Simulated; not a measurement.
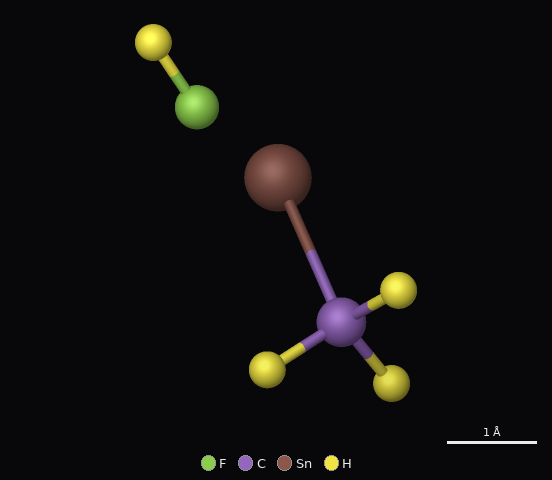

(Drawn from a calculation with the program.)

A ball-and-stick model of a molecule.

State: charge +1, singlet.

**What is the molecular formula?**

CH₄FSn⁺, 7 atoms: 1 carbon, 4 hydrogen, 1 fluorine and 1 tin. Judged by distances it falls into 2 fragments: HF, CH3Sn.

**How many bonds of each kind are drawn?**

3 C–H, 1 C–Sn, 1 F–H. Sticks follow a distance rule.

The PBE0-D4/def2-TZVP run behind this (7 atoms in its input) took 16 s (wall time) on 2 threads of Arm Neoverse V1. The host was shared, and the program was a development build.
